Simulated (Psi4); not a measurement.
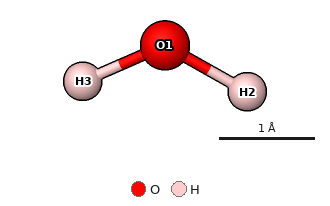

*The structure as given in the input (ball-and-stick view, seen at a tilt; atoms are numbered from 1 in the order of the input).*

## H2O (charge +1): single-point calculation

- system: H2O, charge +1, multiplicity 2, SMILES [OH2+]
- method: MP2.5/6-311++G(2d,2p), UHF (Psi4 1.11)

The geometry comes from this level: GFN2-xTB.

Input file (job.dat)
```
memory 1600 MB

molecule m {
  1 2
  O     -0.257730     0.170410    -0.119700
  H      0.490020     0.658280     0.340630
  H     -0.232290    -0.828700    -0.220940
  units angstrom
  symmetry c1
}

set {
  basis       6-311++G(2d,2p)
  reference   uhf
  scf_type    direct
  freeze_core true
  mp_type     conv
  screening   schwarz
}

energy('mp2.5')
```

Launched with:
```bash
psi4 job.dat job.out -n 1
```

What the program printed
```
Psi4 1.11 release

   => Loading Basis Set <=

    Name: 6-311++G(2D,2P)
    Role: ORBITAL
    Keyword: BASIS

         ---------------------------------------------------------
                                   SCF
                              UHF Reference
                        1 Threads,   1525 MiB Core
         ---------------------------------------------------------

  ==> Geometry <==

    Molecular point group: c1
    Full point group: Cs

    Geometry (in Angstrom), charge = 1, multiplicity = 2:

       Center              X                  Y                   Z               Mass
    ------------   -----------------  -----------------  -----------------  -----------------
         O           -0.047616097580     0.028753939879     0.000000000000    15.994914619570
         H            0.829078701847     0.519118229929    -0.000000000000     1.007825032230
         H           -0.073376679214    -0.975464121965     0.000000000000     1.007825032230

  Running in c1 symmetry.

  Rotational constants: A =     38.12155  B =     10.97482  C =      8.52155 [cm^-1]
  Rotational constants: A = 1142855.41176  B = 329016.96555  C = 255469.71696 [MHz]
  Nuclear repulsion =    8.731733477257922

  Charge       = 1
  Multiplicity = 2
  Electrons    = 9
  Nalpha       = 5
  Nbeta        = 4

  ==> Algorithm <==

  SCF Algorithm Type is DIRECT.
  DIIS enabled.
  MOM disabled.
  Fractional occupation disabled.
  Guess Type is SAD.
  Energy threshold   = 1.00e-08
  Density threshold  = 1.00e-08
  Integral threshold = 1.00e-12

  ==> Primary Basis <==

  Basis Set: 6-311++G(2D,2P)
    Blend: 6-311++G(2D,2P)
    Number of shells: 23
    Number of basis functions: 47
    Number of Cartesian functions: 49
    Spherical Harmonics?: true
    Max angular momentum: 2

   => Loading Basis Set <=

    Name: (6-311++G(2D,2P) AUX)
    Role: JKFIT
    Keyword: DF_BASIS_SCF

  Starting with a DF guess...

  ==> Integral Setup <==

  DFHelper Memory: AOs need 0.004 GiB; user supplied 1.118 GiB.
  SCF_SUBTYPE=INCORE selected. In-core MEM_DF algorithm will be used.
  Using in-core AOs.

  ==> MemDFJK: Density-Fitted J/K Matrices <==

    J tasked:                   Yes
    K tasked:                   Yes
    wK tasked:                   No
    Memory [MiB]:              1144
    Algorithm:                 Core
    Schwarz Cutoff:           1E-12
    Mask sparsity (%):       0.0000
    Fitting Condition:        1E-10

   => Auxiliary Basis Set <=

  Basis Set: (6-311++G(2D,2P) AUX)
    Blend: AUG-CC-PVTZ-JKFIT
    Number of shells: 58
    Number of basis functions: 196
    Number of Cartesian functions: 241
    Spherical Harmonics?: true
    Max angular momentum: 4

  Minimum eigenvalue in the overlap matrix is 3.2878675922E-03.
  Reciprocal condition number of the overlap matrix is 5.3466588936E-04.
    Using symmetric orthogonalization.

  ==> Pre-Iterations <==

  SCF Guess: Superposition of Atomic Densities via on-the-fly atomic UHF (no occupation information).

   -------------------------
    Irrep   Nso     Nmo
   -------------------------
     A         47      47
   -------------------------
    Total      47      47
   -------------------------

  ==> Iterations <==

                           Total Energy        Delta E     RMS |[F,P]|

   @DF-UHF iter SAD:   -75.40259071927024   -7.54026e+01   0.00000e+00
   @DF-UHF iter   1:   -75.61336501005692   -2.10774e-01   5.39607e-03 DIIS/ADIIS
   @DF-UHF iter   2:   -75.64764493101688   -3.42799e-02   1.61356e-03 DIIS/ADIIS
   @DF-UHF iter   3:   -75.65021657921919   -2.57165e-03   6.22401e-04 DIIS/ADIIS
   @DF-UHF iter   4:   -75.65068263427560   -4.66055e-04   2.12309e-04 DIIS/ADIIS
   @DF-UHF iter   5:   -75.65079345482887   -1.10821e-04   9.51258e-05 DIIS
   @DF-UHF iter   6:   -75.65082354832009   -3.00935e-05   3.49873e-05 DIIS
   @DF-UHF iter   7:   -75.65082848506724   -4.93675e-06   7.25805e-06 DIIS
   @DF-UHF iter   8:   -75.65082867033971   -1.85272e-07   1.30894e-06 DIIS
   @DF-UHF iter   9:   -75.65082867451653   -4.17683e-09   2.86286e-07 DIIS
   @DF-UHF iter  10:   -75.65082867471594   -1.99407e-10   5.55439e-08 DIIS
   @DF-UHF iter  11:   -75.65082867472367   -7.73070e-12   8.61546e-09 DIIS

  DF guess converged.

  ==> DirectJK: Integral-Direct J/K Matrices <==

    J tasked:                  Yes
    K tasked:                  Yes
    wK tasked:                  No
    Integrals threads:           1
    Screening Type:        SCHWARZ
    Screening Cutoff:        1E-12
    Incremental Fock:           No

   @UHF iter  12:   -75.65083362252030   -7.56508e+01   3.71200e-06 DIIS
   @UHF iter  13:   -75.65083362665906   -4.13877e-09   3.49049e-07 DIIS
   @UHF iter  14:   -75.65083362672107   -6.20020e-11   5.64364e-08 DIIS
   @UHF iter  15:   -75.65083362672441   -3.33955e-12   1.70035e-08 DIIS
   @UHF iter  16:   -75.65083362672490   -4.97380e-13   5.64970e-09 DIIS
  Energy and wave function converged.

  ==> Post-Iterations <==

   @Spin Contamination Metric:   7.864984901E-03
   @S^2 Expected:                7.500000000E-01
   @S^2 Observed:                7.578649849E-01
   @S   Expected:                5.000000000E-01
   @S   Observed:                5.000000000E-01

    Orbital Energies [Eh]
    ---------------------

    Alpha Occupied:

       1A    -21.115459     2A     -1.872028     3A     -1.206992
       4A     -1.114070     5A     -1.053271

    Alpha Virtual:

       6A     -0.185373     7A     -0.117794     8A     -0.031248
       9A     -0.024793    10A     -0.011289    11A      0.002283
      12A      0.060077    13A      0.065487    14A      0.324998
      15A      0.356454    16A      0.435937    17A      0.526534
      18A      0.601727    19A      0.669352    20A      0.774719
      21A      0.828521    22A      0.854776    23A      1.053347
      24A      1.205367    25A      1.216397    26A      1.477542
      27A      1.607506    28A      1.661759    29A      2.055179
      30A      2.115001    31A      2.493320    32A      2.649865
      33A      3.644279    34A      3.672877    35A      3.767554
      36A      3.770503    37A      4.040569    38A      4.063612
      39A      4.968332    40A      5.362112    41A      6.209054
      42A      6.778034    43A      6.873923    44A      6.913657
      45A      7.303410    46A      7.416651    47A     51.002383

    Beta Occupied:

       1A    -21.070764     2A     -1.708859     3A     -1.170522
       4A     -1.001044

    Beta Virtual:

       5A     -0.312637     6A     -0.176592     7A     -0.114203
       8A     -0.024468     9A     -0.007869    10A      0.004038
      11A      0.025981    12A      0.067478    13A      0.069086
      14A      0.331685    15A      0.358032    16A      0.455662
      17A      0.531054    18A      0.633058    19A      0.672386
      20A      0.802967    21A      0.858643    22A      0.955628
      23A      1.079414    24A      1.215998    25A      1.259400
      26A      1.551295    27A      1.680118    28A      1.688376
      29A      2.060520    30A      2.168385    31A      2.492645
      32A      2.651820    33A      3.648107    34A      3.673179
      35A      3.763932    36A      3.771178    37A      4.046877
      38A      4.068026    39A      5.108945    40A      5.386804
      41A      6.237406    42A      6.886067    43A      6.980615
      44A      6.990383    45A      7.373857    46A      7.440227
      47A     51.028652

    Final Occupation by Irrep:
              A
    DOCC [     4 ]
    SOCC [     1 ]
    NA   [     5 ]
    NB   [     4 ]

  @UHF Final Energy:   -75.65083362672490

   => Energetics <=

    Nuclear Repulsion Energy =              8.7317334772579223
    One-Electron Energy =                -117.4521235964658246
    Two-Electron Energy =                  33.0695564924830023
    Total Energy =                        -75.6508336267249035

  UHF NO Occupations:
  HONO-2 :    3  A 1.9990473
  HONO-1 :    4  A 1.9975258
  HONO-0 :    5  A 1.0000000
  LUNO+0 :    6  A 0.0024742
  LUNO+1 :    7  A 0.0009527
  LUNO+2 :    8  A 0.0005083
  LUNO+3 :    9  A 0.0000009

Computation Completed

Properties will be evaluated at   0.000000,   0.000000,   0.000000 [a0]

Properties computed using the SCF density matrix

 Multipole Moments:

 ------------------------------------------------------------------------------------
     Multipole            Electronic (a.u.)      Nuclear  (a.u.)        Total (a.u.)
 ------------------------------------------------------------------------------------

 L = 1.  Multiply by 2.5417464519 to convert [e a0] to [Debye]
 Dipole X            :          0.0340674            0.7082188            0.7422862
 Dipole Y            :         -0.0205846           -0.4276722           -0.4482568
 Dipole Z            :          0.0000000           -0.0000000            0.0000000
 Magnitude           :                                                    0.8671349

 ------------------------------------------------------------------------------------

	total time  =          1 seconds =       0.02 minutes
 MINTS: Wrapper to libmints.

   Calculation information:
      Number of threads:                 1
      Number of atoms:                   3
      Number of AO shells:              23
      Number of SO shells:              23
      Number of primitives:             36
      Number of atomic orbitals:        49
      Number of basis functions:        47

      Number of irreps:                  1
      Integral cutoff                 1.00e-12
      Number of functions per irrep: [  47 ]

 OEINTS: Overlap, kinetic, potential, dipole, and quadrupole integrals
         stored in file 35.

      Computing two-electron integrals...done
      Computed 310041 non-zero two-electron integrals.
        Stored in file 33.

  Module OCC Options:
  ----------------------------------------------------------------------------
  ACTIVE                        => (empty)
  BASIS_RELATIVISTIC            => (empty)
  BENCH                         => (empty)
  CACHELEVEL                    => (empty)
  CCL_ENERGY                    => (empty)
  CC_MAXITER                    => (empty)
  CC_TYPE                       => (empty)
  CEPA_OS_SCALE                 => (empty)
  CEPA_SOS_SCALE                => (empty)
  CEPA_SS_SCALE                 => (empty)
  CEPA_TYPE                     => (empty)
  CI_TYPE                       => (empty)
  CUBEPROP_BASIS_FUNCTIONS      => (empty)
  CUBEPROP_FILEPATH             => (empty)
  CUBEPROP_ISOCONTOUR_THRESHOLD => (empty)
  CUBEPROP_ORBITALS             => (empty)
  CUBEPROP_TASKS                => (empty)
  CUBIC_BASIS_TOLERANCE         => (empty)
  CUBIC_BLOCK_MAX_POINTS        => (empty)
  CUBIC_GRID_OVERAGE            => (empty)
  CUBIC_GRID_SPACING            => (empty)
  CUTOFF                        => (empty)
  DDX                           => (empty)
  DEBUG                         => (empty)
  DERTYPE                       => (empty)
  DF_BASIS_CC                   => (empty)
  DIE_IF_NOT_CONVERGED          => (empty)
  DIIS_MAX_VECS                 => (empty)
  DIIS_MIN_VECS                 => (empty)
  DKH_ORDER                     => (empty)
  DOCC                          => (empty)
  DO_DIIS                       => (empty)
  DO_LEVEL_SHIFT                => (empty)
  DO_SCS                        => (empty)
  DO_SOS                        => (empty)
  E3_SCALE                      => (empty)
  EA_POLES                      => (empty)
  EKT_EA                        => (empty)
  EKT_IP                        => (empty)
  EP_EA_POLES                   => (empty)
  EP_IP_POLES                   => (empty)
  EP_MAXITER                    => (empty)
  EXTERNAL_POTENTIAL_SYMMETRY   => (empty)
  E_CONVERGENCE                 => 1e-06           !
  FREEZE_CORE                   => TRUE            !
  FREEZE_CORE_POLICY            => (empty)
  FROZEN_DOCC                   => (empty)
  FROZEN_UOCC                   => (empty)
  INTEGRAL_PACKAGE              => (empty)
  IP_POLES                      => (empty)
  LEVEL_SHIFT                   => (empty)
  LITERAL_CFOUR                 => (empty)
  LS_THC_BASIS_TOLERANCE        => (empty)
  LS_THC_DF                     => (empty)
  LS_THC_PRUNING_SCHEME         => (empty)
  LS_THC_RADIAL_POINTS          => (empty)
  LS_THC_SPHERICAL_POINTS       => (empty)
  LS_THC_S_EPSILON              => (empty)
  LS_THC_WEIGHTS_TOLERANCE      => (empty)
  MAT_NUM_COLUMN_PRINT          => (empty)
  MAX_MOGRAD_CONVERGENCE        => (empty)
  MAX_RADIAL_MOMENT             => (empty)
  MBIS_D_CONVERGENCE            => (empty)
  MBIS_MAXITER                  => (empty)
  MBIS_PRUNING_SCHEME           => (empty)
  MBIS_RADIAL_POINTS            => (empty)
  MBIS_SPHERICAL_POINTS         => (empty)
  MOGRAD_DAMPING                => (empty)
  MOLDEN_WITH_VIRTUAL           => (empty)
  MO_MAXITER                    => (empty)
  MO_READ                       => (empty)
  MO_STEP_MAX                   => (empty)
  MO_WRITE                      => (empty)
  MP2_OS_SCALE                  => (empty)
  MP2_SOS_SCALE                 => (empty)
  MP2_SOS_SCALE2                => (empty)
  MP2_SS_SCALE                  => (empty)
  MP2_TYPE                      => (empty)
  MP_TYPE                       => CONV            !
  NAT_ORBS                      => (empty)
  NUM_FROZEN_DOCC               => (empty)
  NUM_FROZEN_UOCC               => (empty)
  NUM_GPUS                      => (empty)
  OCC_ORBS_PRINT                => (empty)
  OEPROP                        => (empty)
  OPT_METHOD                    => (empty)
  ORBITAL_OPTIMIZER_PACKAGE     => (empty)
  ORB_OPT                       => FALSE           !
  ORB_RESP_SOLVER               => (empty)
  ORTH_TYPE                     => (empty)
  OS_SCALE                      => (empty)
  PARENT_SYMMETRY               => (empty)
  PCG_BETA_TYPE                 => (empty)
  PCG_CONVERGENCE               => (empty)
  PCG_MAXITER                   => (empty)
  PCM                           => (empty)
  PE                            => (empty)
  PRINT                         => (empty)
  PRINT_NOONS                   => (empty)
  PROPERTIES                    => (empty)
  PROPERTIES_ORIGIN             => (empty)
  PUREAM                        => (empty)
  QC_MODULE                     => (empty)
  RAS1                          => (empty)
  RAS2                          => (empty)
  RAS3                          => (empty)
  RAS4                          => (empty)
  RELATIVISTIC                  => (empty)
  RELAXED                       => (empty)
  REMP_A                        => (empty)
  RESTRICTED_DOCC               => (empty)
  RESTRICTED_UOCC               => (empty)
  RMS_MOGRAD_CONVERGENCE        => (empty)
  R_CONVERGENCE                 => (empty)
  SCF_TYPE                      => DIRECT          !
  SCREENING                     => SCHWARZ         !
  SCS_TYPE                      => (empty)
  SOCC                          => (empty)
  SOS_TYPE                      => (empty)
  SPIN_SCALE_TYPE               => NONE            !
  SS_SCALE                      => (empty)
  SYMMETRIZE                    => (empty)
  TPDM_ABCD_TYPE                => (empty)
  WFN                           => (empty)
  WFN_TYPE                      => OMP2.5          !
  WRITER_FILE_LABEL             => (empty)
  ZORA_BASIS_TOLERANCE          => (empty)
  ZORA_NR_DEBUG                 => (empty)
  ZORA_PRUNING_SCHEME           => (empty)
  ZORA_RADIAL_POINTS            => (empty)
  ZORA_SPHERICAL_POINTS         => (empty)

 ==============================================================================
 ==============================================================================
 ==============================================================================

                             MP2.5

 ==============================================================================
 ==============================================================================
 ==============================================================================

	MO spaces per irreps...

	IRREP   FC   AOCC  BOCC  AVIR    BVIR  FV
	==========================================
	   A     1     4     3    42     43     0
	==========================================

	Computing MP2 energy using SCF MOs (Canonical MP2)...
	==============================================================================
	Nuclear Repulsion Energy (a.u.)    :     8.73173347725792
	SCF Energy (a.u.)                  :   -75.65083362672490
	REF Energy (a.u.)                  :   -75.65083362672490
	Alpha-Alpha Contribution (a.u.)    :    -0.02883701693456
	Alpha-Beta Contribution (a.u.)     :    -0.13588707288462
	Beta-Beta Contribution (a.u.)      :    -0.01295983280442
	Scaled_SS Correlation Energy (a.u.):    -0.01393228324633
	Scaled_OS Correlation Energy (a.u.):    -0.16306448746154
	SCS-MP2 Total Energy (a.u.)        :   -75.82783039743278
	SOS-MP2 Total Energy (a.u.)        :   -75.82748682147491
	SCSN-MP2 Total Energy (a.u.)       :   -75.72439608226550
	SCS-MP2-VDW Total Energy (a.u.)    :   -75.84566750488669
	SOS-PI-MP2 Total Energy (a.u.)     :   -75.84107552876337
	MP2 Correlation Energy (a.u.)      :    -0.17768392262359
	MP2 Total Energy (a.u.)            :   -75.82851754934849
	==============================================================================

	Computing MP2.5 energy using SCF MOs (Canonical MP2.5)...
	==============================================================================
	Nuclear Repulsion Energy (a.u.)    :     8.73173347725792
	SCF Energy (a.u.)                  :   -75.65083362672490
	REF Energy (a.u.)                  :   -75.65083362672490
	Alpha-Alpha Contribution (a.u.)    :    -0.02865388130686
	Alpha-Beta Contribution (a.u.)     :    -0.14248196925016
	Beta-Beta Contribution (a.u.)      :    -0.01275281070437
	0.5 Energy Correction (a.u.)       :    -0.00620473863781
	MP2.5 Correlation Energy (a.u.)    :    -0.18388866126139
	MP2.5 Total Energy (a.u.)          :   -75.83472228798630
	==============================================================================

	total time  =          1 seconds =       0.02 minutes

    Psi4 run time: 0:00:02.01
```

Results in brief

| quantity | value |
| --- | --- |
| outcome | converged |
| total energy | −75.834722 hartree |
| SCF energy | −75.650834 hartree |
| MP2 energy | −75.828518 hartree |
| correlation energy | −0.183889 hartree |
| basis functions | 47 |
| ⟨S²⟩ | 0.758 |
| hardware | 1 thread of Intel Xeon (Sapphire Rapids), 64 GiB of memory available, shared host |
| wall time | 3.3 s |
| peak memory | 0.24 GiB |

Notes

Settings chosen away from the usual ones: screening set to schwarz.
